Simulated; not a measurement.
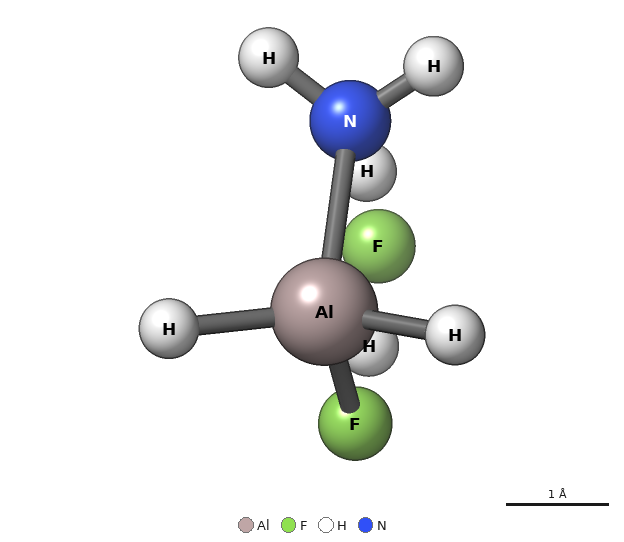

The structure as it stands in the input.

Input file:

```yaml
crystal:
  periodic: [false, false, false]
  atoms:
    - {symbol: Al, position_ang: [-0.634518, 0.601177, -1.127848]}
    - {symbol: F, position_ang: [-1.165649, -1.366395, -0.579720]}
    - {symbol: H, position_ang: [0.202663, 0.464513, -2.459713]}
    - {symbol: H, position_ang: [-1.888230, 1.498405, -0.785175]}
    - {symbol: H, position_ang: [0.635595, -0.586190, 1.078889]}
    - {symbol: N, position_ang: [0.784641, 0.652110, 0.601147]}
    - {symbol: H, position_ang: [-0.501403, -1.701190, 0.359818]}
    - {symbol: F, position_ang: [0.281388, -1.724656, 1.264928]}
    - {symbol: H, position_ang: [0.530764, 1.339589, 1.311131]}
    - {symbol: H, position_ang: [1.754849, 0.822637, 0.336343]}
basis:
  gaussian: {orbitals: def2-SVP}
hamiltonian: {xc: pbe0, dispersion: d4}
saddle:
  f_tol: 0.04
  max_steps: 70
  order_check: false
  mode_guess:
    - [0.8860, 0.9551, 0.5130]
    - [0.3026, -1.2117, 1.0438]
    - [0.0000, 0.0000, 0.0000]
    - [0.0000, 0.0000, 0.0000]
    - [-0.4051, -1.8706, 0.5119]
    - [-0.5227, 0.9044, -1.1305]
    - [-1.2083, 0.2990, -1.5402]
    - [0.9476, 0.9238, 0.6021]
    - [0.0000, 0.0000, 0.0000]
    - [0.0000, 0.0000, 0.0000]
```

Output (its end):

```
mean field -13601.17649689 eV, -499.8340170522 hartree, gradient 1.0e-6 eV, S^2 0.000000; 0 other end points of the search recorded, 0 dependent functions left out
the calculation of the forces begins
reference -13601.17653275 eV, -499.8340183699 hartree; 22, 22 occupied and 68, 68 virtual orbitals, 934 factors
saddle step  70: F+E_penalty+E_count = -13601.26005256 eV  max|allowed force component| = 1.480e-1 eV/Å  curvature = -0.0543 eV/Å²  mode residual = 2.14e-1 eV/Å²  Δτ_max = 0.2000 Å  (1 rotations, 3 force calls, 57 SCF iters)  cluster: 3 rotations left out, max|force component along them| = 6.294e-8 eV/Å
Error: the saddle search did not converge after 70 steps: max|allowed force component| = 1.48e-1 eV/Å (threshold 4.0e-2). At the last step the curvature along the mode is -0.054 eV/Å² (extrapolated from the last rotation, not read by a force call), negative, as on the way to a saddle point. To go on, set a larger `saddle.max_steps` (a set value also replaces the default of 250 for a search that goes on from a second negative curvature), or search again from the last step's geometry and mode. From 53 of its steps this search moved with no negative curvature along its mode to follow. A search started from a geometry of this one does not count those moves and, where it converges, warns only of its own. Where this run's directory can be resumed (`checkpoint.write`), a resume goes on for up to `saddle.max_steps` more
F+E_penalty+E_count at the last step = -13601.26005256 eV
to start another search from the last step: its geometry and its mode (saddle.mode_guess, Cartesian):
  atoms:
    - { symbol: Al, position_ang: [-0.96174269, 1.62377150, -2.03405315] }
    - { symbol: F, position_ang: [-1.88010556, -0.33631968, -1.76780156] }
    - { symbol: H, position_ang: [-0.27658011, 1.25399306, -3.42310725] }
    - { symbol: H, position_ang: [-2.34765225, 2.38693651, -1.87952083] }
    - { symbol: H, position_ang: [2.78314170, -4.23849854, 5.40312143] }
    - { symbol: N, position_ang: [0.14052220, 1.63736193, -0.62006450] }
    - { symbol: H, position_ang: [-1.39504982, -0.89456069, -1.20185140] }
    - { symbol: F, position_ang: [2.87013882, -4.98951326, 5.93121749] }
    - { symbol: H, position_ang: [-0.07330354, 2.08023354, 0.26753832] }
    - { symbol: H, position_ang: [1.14073124, 1.47659563, -0.67567855] }
  mode_guess:
    - [0.01774970, 0.09842735, -0.03859629]
    - [-0.13036304, 0.00885885, -0.11336291]
    - [-0.00698718, 0.03926251, -0.03577239]
    - [-0.01976829, 0.03223646, -0.04361395]
    - [0.08513113, -0.34986613, 0.27078204]
    - [0.05407108, 0.29476743, -0.09078244]
    - [-0.32946299, -0.30276137, -0.25954478]
    - [0.26210306, -0.22410660, 0.41848201]
    - [0.02988258, 0.21398129, -0.05859291]
    - [0.03764395, 0.18920022, -0.04899839]
```

The run did not converge.

Run time: the calculation behind this (10 atoms in its input) lasted 2.3 min of wall time on 4 threads (processor not recorded). The program was a development build.
